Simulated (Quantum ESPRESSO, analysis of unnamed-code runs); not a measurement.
# C (Fd-3m):N3V, the line between charges 0/−1 (Quantum ESPRESSO)

How strongly does a change of charge (0/−1) at N3V couple to the lattice of C (Fd-3m)? Model: a cell of 64 host atoms with 1 site emptied and 3 N put on sites of the host.

Program: Quantum ESPRESSO 7.5. Level of theory: Quantum ESPRESSO plane-wave DFT, PBE, GBRV 1.5 PBE potentials; two charge states of a defect supercell and the line between their minima. Results are calculated unless marked as measured.

## 1. Starting point

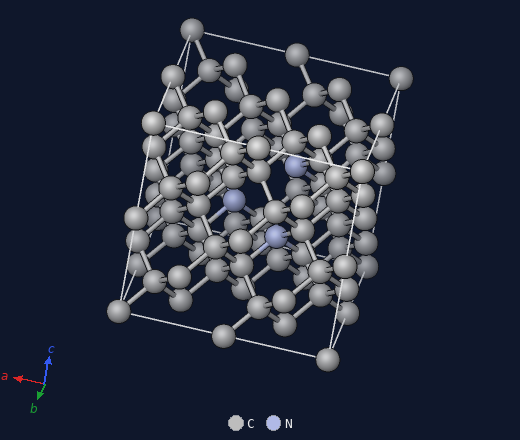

Start, viewed from a free direction; carbon light grey, nitrogen light blue. Bonds to atoms that aren't drawn are left out. Some periodic images of atoms are drawn too.

The cell holds 63 atoms: 60 C and 3 N. Its edges and angles: a = 7.142 Å, b = 7.142 Å, c = 7.142 Å, α = 90.0°, β = 90.0°, γ = 90.0°. It derives from C. Nearest the centre at fractional (0.500, 0.500, 0.500): C60 at 1.54 Å, N16 at 1.55 Å, N23 at 1.56 Å, N38 at 1.56 Å, C59 at 2.50 Å, C57 at 2.52 Å, C12 at 2.52 Å, C27 at 2.52 Å.

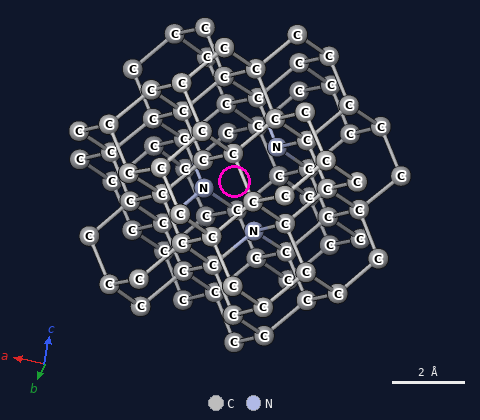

The atoms within 5 Å of the centre. A ring marks the centre wherever it is empty.

The host's cell was relaxed beforehand at this level; the supercell's shortest repeat is 7.1 Å, and it is sampled at the zone centre.

## 2. Relaxation at charge 0

Each charge is relaxed from slightly displaced atoms, without symmetry and at a held total moment; a net charge is offset by a uniform background.

pw.in

```
&CONTROL
  calculation = 'relax'
  prefix = 'pwscf'
  outdir = './tmp'
  pseudo_dir = './pseudo'
  tprnfor = .true.
  disk_io = 'low'
  nstep = 90
  forc_conv_thr = 0.00047
  etot_conv_thr = 0.0001
/
&SYSTEM
  ibrav = 0
  nat = 63
  ntyp = 2
  ecutwfc = 45
  ecutrho = 360
  nbnd = 136
  occupations = 'smearing'
  smearing = 'fd'
  degauss = 0.00073499
  nspin = 2
  starting_magnetization(1) = 0.125
  starting_magnetization(2) = 0.1
  tot_magnetization = 1
  nosym = .true.
/
&ELECTRONS
  conv_thr = 6d-08
  electron_maxstep = 100
  mixing_beta = 0.3
/
&IONS
  ion_dynamics = 'bfgs'
/
ATOMIC_SPECIES
C     12.0110 c_pbe_v1.2.uspp.F.UPF
N     14.0070 n_pbe_v1.2.uspp.F.UPF
CELL_PARAMETERS angstrom
   7.1418918431    0.0000000000    0.0000000000
   0.0000000000    7.1418918431    0.0000000000
   0.0000000000    0.0000000000    7.1418918431
ATOMIC_POSITIONS crystal
C      0.0000025837    0.0006274504   -0.0005757673
C     -0.0018704956    0.2490450623    0.2479172608
C      0.2501263186    0.0028148324    0.2489662266
C      0.2486968266    0.2510288073    0.0007495640
C      0.1252213998    0.1230457530    0.1249385629
C      0.1264603341    0.3721767679    0.3740388770
C      0.3710068926    0.1222916047    0.3711318337
C      0.3745062419    0.3723380026    0.1255697321
C      0.0003292218   -0.0003926080    0.4947140903
C     -0.0011314080    0.2498981342    0.7502379810
C      0.2467862806   -0.0010034175    0.7479448322
C      0.2483012122    0.2522281882    0.4983039480
C      0.1249316952    0.1268574697    0.6237742734
C      0.1247653942    0.3752320061    0.8751339598
C      0.3724270350    0.1251599161    0.8778539149
N      0.3717505570    0.3768049476    0.6252506773
C     -0.0013472699    0.5042014425    0.0016009618
C     -0.0025188471    0.7501565052    0.2512112118
C      0.2496035040    0.5014343054    0.2498602947
C      0.2514014093    0.7530213057   -0.0014190825
C      0.1254266487    0.6240269226    0.1252672998
C      0.1225065545    0.8737833022    0.3745879328
N      0.3768876592    0.6274052913    0.3722202160
C      0.3733310255    0.8763586808    0.1208153529
C     -0.0009727882    0.4997956698    0.5026400882
C      0.0014479439    0.7493127589    0.7492258860
C      0.2494745186    0.5031998442    0.7491010261
C      0.2493621850    0.7507405371    0.4997463478
C      0.1245856471    0.6226601428    0.6249758016
C      0.1240683535    0.8774491993    0.8763716712
C      0.3749492916    0.6264037899    0.8742861775
C      0.3772097640    0.8749886594    0.6262252685
C      0.4972887578    0.0007281265   -0.0035457078
C      0.4957252315    0.2493605121    0.2481098966
C      0.7503445574    0.0047146261    0.2482531452
C      0.7486895414    0.2504314066    0.0010354678
C      0.6246294972    0.1245674879    0.1264753716
N      0.6260919536    0.3728289874    0.3748336968
C      0.8750741124    0.1227852830    0.3755457359
C      0.8731980479    0.3770416160    0.1254048211
C      0.5001875690   -0.0012413273    0.4997508857
C      0.4958041658    0.2476237232    0.7507620666
C      0.7455294050    0.0017781182    0.7463327018
C      0.7515893656    0.2482242162    0.5016361024
C      0.6252750347    0.1217722104    0.6276235669
C      0.6280279942    0.3748617910    0.8744246981
C      0.8746642340    0.1229519033    0.8773073440
C      0.8738597729    0.3748924856    0.6233338524
C      0.4986850688    0.4973164145    0.0026402024
C      0.4996763724    0.7520287096    0.2500279854
C      0.7485415555    0.4993138682    0.2488233558
C      0.7500167164    0.7492118331   -0.0006299207
C      0.6221046019    0.6233053945    0.1284739903
C      0.6235902197    0.8727861039    0.3757084810
C      0.8779556711    0.6219461363    0.3745620449
C      0.8736725102    0.8713013593    0.1265435547
C      0.4999507611    0.7501500482    0.7484199324
C      0.7509551758    0.4988673225    0.7496998627
C      0.7476723378    0.7474458390    0.5028049960
C      0.6239349362    0.6256126115    0.6249290305
C      0.6240734699    0.8739331378    0.8763233523
C      0.8743659923    0.6246819254    0.8750466716
C      0.8774710014    0.8764292662    0.6258035692
K_POINTS gamma
```

Command:

```
> OMP_NUM_THREADS=1 mpirun -n 4 pw.x -in pw.in > pw.out
```

Log:

```text
[shortened: banners, details of potentials and solvers, and blank lines are left out]
     gamma-point specific algorithms are used
     bravais-lattice index     =            0
     lattice parameter (alat)  =      13.4962  a.u.
     unit-cell volume          =    2458.3086 (a.u.)^3
     number of atoms/cell      =           63
     number of atomic types    =            2
     number of electrons       =       255.00 (up: 128.00, down: 127.00)
     number of Kohn-Sham states=          136
     kinetic-energy cutoff     =      45.0000  Ry
     charge density cutoff     =     360.0000  Ry
     scf convergence threshold =      6.0E-08
     mixing beta               =       0.3000
     number of iterations used =            8  plain     mixing
     energy convergence thresh.=      1.0E-04
     force convergence thresh. =      4.7E-04
     Exchange-correlation= SLA  PW   PBE  PBE
                           (   1   4   3   4   0   0   0)
     nstep                     =           90
     crystal axes: (cart. coord. in units of alat)
               a(1) = (   1.000000   0.000000   0.000000 )
               a(2) = (   0.000000   1.000000   0.000000 )
               a(3) = (   0.000000   0.000000   1.000000 )
     PseudoPot. # 1 for C  read from file:
     c_pbe_v1.2.uspp.F.UPF
     Pseudo is Ultrasoft + core correction, Zval =  4.0
     PseudoPot. # 2 for N  read from file:
     n_pbe_v1.2.uspp.F.UPF
     Pseudo is Ultrasoft + core correction, Zval =  5.0
     atomic species   valence    mass     pseudopotential
     C                 4.00    12.01100     C ( 1.00)
     N                 5.00    14.00700     N ( 1.00)
     Starting magnetic structure
     atomic species   magnetization
     C               0.125
     N               0.100
     No symmetry found
     site n.     atom                  positions (alat units)
         1        C      tau(   1) = (   0.0000026   0.0006275  -0.0005758  )
         2        C      tau(   2) = (  -0.0018705   0.2490451   0.2479173  )
         3        C      tau(   3) = (   0.2501263   0.0028148   0.2489662  )
         4        C      tau(   4) = (   0.2486968   0.2510288   0.0007496  )
[...]
number of k points=     1  Fermi-Dirac smearing, width (Ry)=  0.0007
                       cart. coord. in units 2pi/alat
        k(    1) = (   0.0000000   0.0000000   0.0000000), wk =   1.0000000
     Dense  grid:   141621 G-vectors     FFT dimensions: (  81,  81,  81)
     Smooth grid:    50189 G-vectors     FFT dimensions: (  60,  60,  60)
     Generating pointlists ...
     new r_m :   0.0855 (alat units)  1.1538 (a.u.) for type    1
     new r_m :   0.0880 (alat units)  1.1880 (a.u.) for type    2
     starting charge     254.9975, renormalised to     255.0000
     Self-consistent Calculation
     iteration #  1     ecut=    45.00 Ry     beta= 0.30
     total energy              =    -748.58964700 Ry
     estimated scf accuracy    <       3.87662103 Ry
     total magnetization       =     1.00 Bohr mag/cell
     absolute magnetization    =     1.32 Bohr mag/cell
     iteration #  2     ecut=    45.00 Ry     beta= 0.30
     total energy              =    -748.24836597 Ry
     estimated scf accuracy    <       1.56066572 Ry
     total magnetization       =     1.00 Bohr mag/cell
[...]
[... 48 further cycles ...]
[...]
iteration #  6     ecut=    45.00 Ry     beta= 0.30
     total energy              =    -748.53738247 Ry
     estimated scf accuracy    <          2.2E-09 Ry
     total magnetization       =     1.00 Bohr mag/cell
     absolute magnetization    =     1.17 Bohr mag/cell
     iteration #  7     ecut=    45.00 Ry     beta= 0.30
     Magnetic moment per site  (integrated on atomic sphere of radius R)
     atom   1 (R=0.085)  charge=  1.8152  magn=  0.0005
     atom   2 (R=0.085)  charge=  1.8144  magn=  0.0002
     atom   3 (R=0.085)  charge=  1.8143  magn=  0.0002
     atom   4 (R=0.085)  charge=  1.8143  magn=  0.0002
[...]
End of self-consistent calculation
 ------ SPIN UP ------------
          k = 0.0000 0.0000 0.0000 (  6267 PWs)   bands (ev):
    -8.6885  -7.0724  -7.0706  -6.6220  -6.2222  -6.2217  -6.0041  -5.0427
    -5.0422  -4.4808  -4.0832  -4.0826  -4.0514  -4.0168  -4.0162  -3.9529
    -3.8986  -3.8982  -3.5398  -2.9494  -2.9341  -2.9333  -2.5689  -0.4412
    -0.4409  -0.3931  -0.3549  -0.3548  -0.2927   0.0743   0.0746   0.2694
[...]
------ SPIN DOWN ----------
          k = 0.0000 0.0000 0.0000 (  6267 PWs)   bands (ev):
    -8.6731  -7.0582  -7.0563  -6.5970  -6.2123  -6.2117  -5.9526  -5.0341
    -5.0335  -4.4334  -4.0722  -4.0716  -4.0479  -4.0086  -4.0080  -3.9422
    -3.8855  -3.8851  -3.4726  -2.9355  -2.9239  -2.9232  -2.4735  -0.4293
    -0.4290  -0.3834  -0.3466  -0.3464  -0.2807   0.0845   0.0849   0.3212
[...]
the spin up/dw Fermi energies are    14.4933   14.4933 ev
!    total energy              =    -748.53738247 Ry
     estimated scf accuracy    <          2.3E-10 Ry
     smearing contrib. (-TS)   =       0.00000000 Ry
     internal energy E=F+TS    =    -748.53738247 Ry
     The total energy is F=E-TS. E is the sum of the following terms:
     one-electron contribution =     229.31056229 Ry
     hartree contribution      =      73.09489130 Ry
     xc contribution           =    -237.17726842 Ry
     ewald contribution        =    -813.76556763 Ry
     total magnetization       =     1.00 Bohr mag/cell
     absolute magnetization    =     1.17 Bohr mag/cell
     convergence has been achieved in   7 iterations
     Forces acting on atoms (cartesian axes, Ry/au):
     atom    1 type  1   force =    -0.00010393    0.00012285   -0.00021566
     atom    2 type  1   force =     0.00004178   -0.00015363   -0.00010247
     atom    3 type  1   force =     0.00003347    0.00003469    0.00012303
     atom    4 type  1   force =    -0.00002696   -0.00034750   -0.00004985
[...]
Total force =     0.003669     Total SCF correction =     0.000024
     Energy error            =      4.2E-05 Ry
     Gradient error          =      8.2E-04 Ry/Bohr
     number of scf cycles    =   7
     number of bfgs steps    =   6
     energy             old  =    -748.5373408141 Ry
     energy             new  =    -748.5373824683 Ry
     CASE: energy            _new < energy            _old
     new trust radius        =       0.0016925419 bohr
     new conv_thr            =       0.0000000006 Ry
ATOMIC_POSITIONS (crystal)
C               -0.0008336914       -0.0002800624       -0.0003007213
C                0.0014595697        0.2503633580        0.2503379543
C                0.2497954227        0.0020293871        0.2502962362
C                0.2497936574        0.2503844344        0.0019747139
[...]
Generating pointlists ...
     Self-consistent Calculation
     iteration #  1     ecut=    45.00 Ry     beta= 0.30
     total energy              =    -748.53739591 Ry
     estimated scf accuracy    <       0.00000500 Ry
     total magnetization       =     1.00 Bohr mag/cell
     absolute magnetization    =     1.17 Bohr mag/cell
     iteration #  2     ecut=    45.00 Ry     beta= 0.30
     total energy              =    -748.53739571 Ry
     estimated scf accuracy    <       0.00000153 Ry
     total magnetization       =     1.00 Bohr mag/cell
[...]
iteration #  5     ecut=    45.00 Ry     beta= 0.30
     total energy              =    -748.53739591 Ry
     estimated scf accuracy    <          4.8E-09 Ry
     total magnetization       =     1.00 Bohr mag/cell
     absolute magnetization    =     1.17 Bohr mag/cell
     iteration #  6     ecut=    45.00 Ry     beta= 0.30
     Magnetic moment per site  (integrated on atomic sphere of radius R)
     atom   1 (R=0.085)  charge=  1.8160  magn=  0.0005
     atom   2 (R=0.085)  charge=  1.8145  magn=  0.0002
     atom   3 (R=0.085)  charge=  1.8143  magn=  0.0002
     atom   4 (R=0.085)  charge=  1.8143  magn=  0.0002
[...]
End of self-consistent calculation
 ------ SPIN UP ------------
          k = 0.0000 0.0000 0.0000 (  6267 PWs)   bands (ev):
    -8.6883  -7.0720  -7.0708  -6.6225  -6.2213  -6.2210  -6.0049  -5.0424
    -5.0419  -4.4809  -4.0818  -4.0816  -4.0511  -4.0165  -4.0161  -3.9534
    -3.8990  -3.8987  -3.5412  -2.9499  -2.9340  -2.9336  -2.5682  -0.4408
    -0.4407  -0.3931  -0.3547  -0.3545  -0.2921   0.0746   0.0748   0.2694
[...]
------ SPIN DOWN ----------
          k = 0.0000 0.0000 0.0000 (  6267 PWs)   bands (ev):
    -8.6729  -7.0578  -7.0566  -6.5977  -6.2114  -6.2111  -5.9533  -5.0338
    -5.0333  -4.4337  -4.0708  -4.0705  -4.0476  -4.0084  -4.0080  -3.9426
    -3.8859  -3.8856  -3.4740  -2.9359  -2.9238  -2.9235  -2.4726  -0.4289
    -0.4288  -0.3834  -0.3463  -0.3462  -0.2802   0.0849   0.0850   0.3210
[...]
the spin up/dw Fermi energies are    14.4935   14.4935 ev
!    total energy              =    -748.53739591 Ry
     estimated scf accuracy    <          3.3E-10 Ry
     smearing contrib. (-TS)   =       0.00000000 Ry
     internal energy E=F+TS    =    -748.53739591 Ry
     The total energy is F=E-TS. E is the sum of the following terms:
     one-electron contribution =     229.31543927 Ry
     hartree contribution      =      73.09273623 Ry
     xc contribution           =    -237.17690767 Ry
     ewald contribution        =    -813.76866374 Ry
     total magnetization       =     1.00 Bohr mag/cell
     absolute magnetization    =     1.17 Bohr mag/cell
     convergence has been achieved in   6 iterations
     Forces acting on atoms (cartesian axes, Ry/au):
     atom    1 type  1   force =    -0.00005418   -0.00006587   -0.00011609
     atom    2 type  1   force =     0.00006123    0.00006295   -0.00000906
     atom    3 type  1   force =     0.00010518    0.00007462    0.00017022
     atom    4 type  1   force =     0.00009219   -0.00000058    0.00007164
[...]
Total force =     0.002047     Total SCF correction =     0.000027
     Energy error            =      1.3E-05 Ry
     Gradient error          =      4.3E-04 Ry/Bohr
     bfgs converged in   8 scf cycles and   7 bfgs steps
     (criteria: energy <  1.0E-04 Ry, force <  4.7E-04 Ry/Bohr)
     End of BFGS Geometry Optimization
     Final energy             =    -748.5373959136 Ry
Begin final coordinates
ATOMIC_POSITIONS (crystal)
C               -0.0008336914       -0.0002800624       -0.0003007213
C                0.0014595697        0.2503633580        0.2503379543
C                0.2497954227        0.0020293871        0.2502962362
C                0.2497936574        0.2503844344        0.0019747139
[...]
End final coordinates
   JOB DONE.
```

Run time: 2.2 min. Hardware: 4 MPI ranks of Arm Neoverse V2, shared host; peak memory 0.8 GiB; 8.7 min of CPU time.

Step by step:

| step | energy less that of the first step (eV) |
| --- | --- |
| 0 | 0.0000 |
| 1 | -1.4906 |
| 2 | -1.8278 |
| 3 | -1.9077 |
| 4 | -1.9196 |
| 5 | -1.9222 |
| 6 | -1.9228 |
| 7 | -1.9229 |

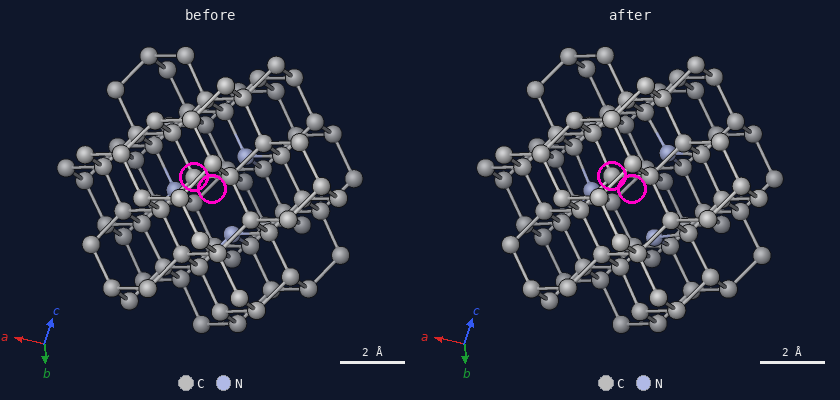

Before and after: the atoms that start within 5 Å of the centre. C60, which moves most, is ringed if it is among them. A ring with no atom in it marks the empty centre.

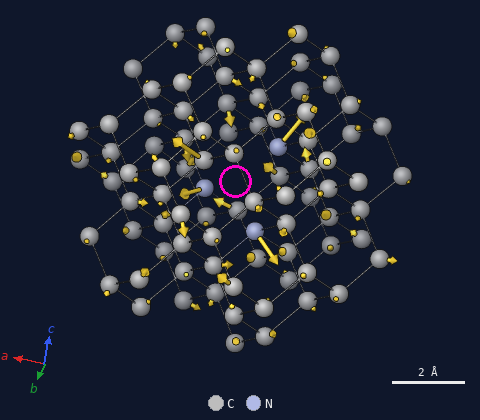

Displacements in the relaxation near the centre, exaggerated; the longest in the cell stands for 0.16 Å. A ring marks the centre wherever it is empty.

The atoms that moved most (Å):

| atom | dx | dy | dz | length |
| --- | --- | --- | --- | --- |
| C60 | 0.095 | 0.087 | 0.092 | 0.158 |
| N16 | -0.053 | -0.085 | 0.083 | 0.130 |
| N23 | -0.090 | 0.068 | -0.054 | 0.125 |
| N38 | 0.073 | -0.058 | -0.072 | 0.118 |
| C7 | 0.044 | 0.042 | 0.047 | 0.076 |
| C34 | 0.066 | 0.017 | 0.026 | 0.073 |
| C27 | 0.004 | -0.062 | 0.002 | 0.062 |
| C45 | -0.025 | 0.041 | -0.038 | 0.061 |

Levels next to the filling edge at the end (bands from 1, the run's own zero):

| spin | band | energy (eV) | filled by count |
| --- | --- | --- | --- |
| up | 124 | 11.940 | yes |
| up | 125 | 12.256 | yes |
| up | 126 | 13.418 | yes |
| up | 127 | 13.418 | yes |
| up | 128 | 14.095 | yes |
| up | 129 | 17.157 | no |
| up | 130 | 17.290 | no |
| up | 131 | 17.290 | no |
| up | 132 | 17.490 | no |
| up | 133 | 17.491 | no |
| down | 123 | 11.975 | yes |
| down | 124 | 11.975 | yes |
| down | 125 | 12.488 | yes |
| down | 126 | 13.456 | yes |
| down | 127 | 13.457 | yes |
| down | 128 | 15.562 | no |
| down | 129 | 17.194 | no |
| down | 130 | 17.297 | no |
| down | 131 | 17.298 | no |
| down | 132 | 17.499 | no |

First to last step the energy falls by 1.923 eV; the largest move, 0.16 Å, is that of C60.

(Part 1 of 2 ends here.)

[Logs are printed without paths, hosts, clocks, repeated set-up lines and the standing remarks that a program may print on its own settings, such as how far it seeks lower states.]

[Hosts, paths, dates, database ids (printed as entryN), source tags and the programs' standing remarks are cut or masked in the printed files.]
